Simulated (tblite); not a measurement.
# Frequency calculation, with input and output: Sn3H8

Sn3H8, computed with GFN2-xTB harmonic vibrations, gas phase (tblite 0.8.0).

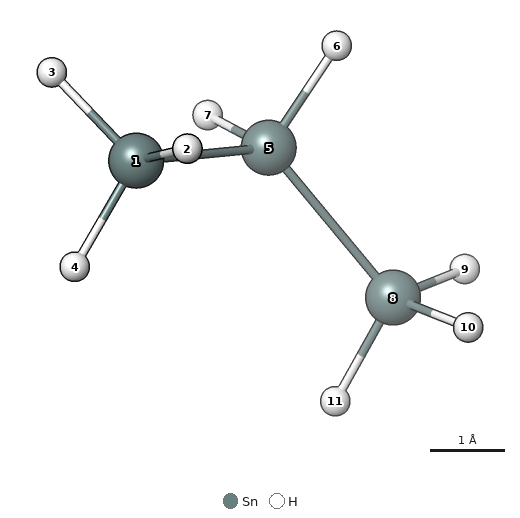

*The input geometry (ball-and-stick view, seen at a tilt; atoms are numbered from 1 in the order of the input). Sticks mark near contacts.*

### The input
```
{"job": {"kind": "ir", "xc": "GFN2-xTB", "basis": "xTB"}, "charge": 0, "multiplicity": 1}
Sn    -1.732917     0.331283    -1.649917
H     -1.285495    -0.519979    -3.010782
H     -3.380246     0.152769    -1.497594
H     -1.468722     1.936923    -2.014048
Sn    -0.462991    -0.515306     0.602236
H     -0.620334    -2.190945     0.682643
H     -1.395516    -0.063365     1.931418
Sn     2.130448     0.111354     1.128030
H      2.630917    -0.530544     2.578622
H      3.186726    -0.458112    -0.028267
H      2.408989     1.751273     1.225724
```

The first line tells a small driver script what to run in tblite; the rest is the geometry in Å.

Command:
```bash
OMP_NUM_THREADS=1 python <driver script> task.json out
```

### Output
```
mode    cm-1     km/mol
  1     -14.5      0.03
  2      29.8      0.05
  3      39.9      1.14
  4     146.9      0.28
  5     195.5     34.52
  6     198.9      0.85
  7     312.6      1.78
  8     318.2     20.52
  9     345.6     25.09
 10     353.3     35.88
 11     500.5   1913.29
 12     523.9      0.01
 13     667.5    494.90
 14     683.7    896.30
 15     715.1      8.43
 16     719.3    191.36
 17     720.4     51.27
 18     722.2    195.61
 19     743.8    133.84
 20    1493.5     14.09
 21    1561.7    557.41
 22    1611.7    531.90
 23    1702.8    219.22
 24    1767.3     47.09
 25    1779.3    540.23
 26    1785.3   1360.58
 27    1790.8   1043.81
ZPE 128.264  H(298)-E 156.990  G(298)-E 28.680 kJ/mol  S 430.35 J/(mol K)
```

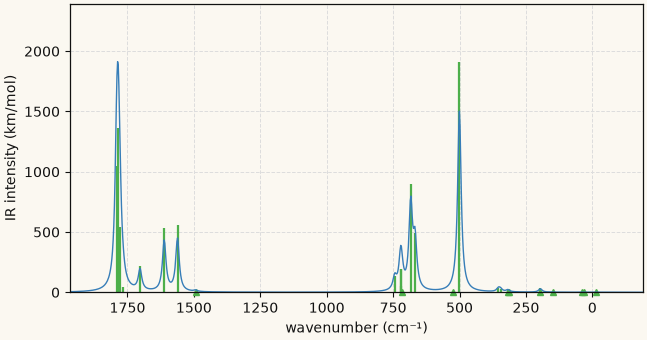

*Harmonic infrared spectrum, unscaled: sticks (degenerate modes added up, dark ones marked on the axis) with a Lorentzian envelope of 16 cm⁻¹ full width, scaled to the tallest stick; imaginary modes are drawn at negative wavenumbers.*

27 modes from 14i to 1791 cm⁻¹, 1 imaginary beyond 8i (14i cm⁻¹): not a clean minimum; so soft a mode can be a shallow saddle, an incomplete relaxation or noise of the force constants. The strongest line is at 500 cm⁻¹ (1913 km/mol).

### Key numbers

```json
{"quantity": "outcome", "value": "converged"}
{"quantity": "total energy", "value": "−281.9979 eV"}
{"quantity": "zero-point energy", "value": "30.6560 kcal/mol"}
{"quantity": "hardware", "value": "1 CPU thread, shared host"}
{"quantity": "peak memory", "value": "0.18 GiB"}
```

Time and hardware: the GFN2-xTB harmonic vibrations run behind this (11 atoms in its input) took 0.33 s of wall time on one thread of Arm Neoverse V1. The machine was shared, so the time is rough.
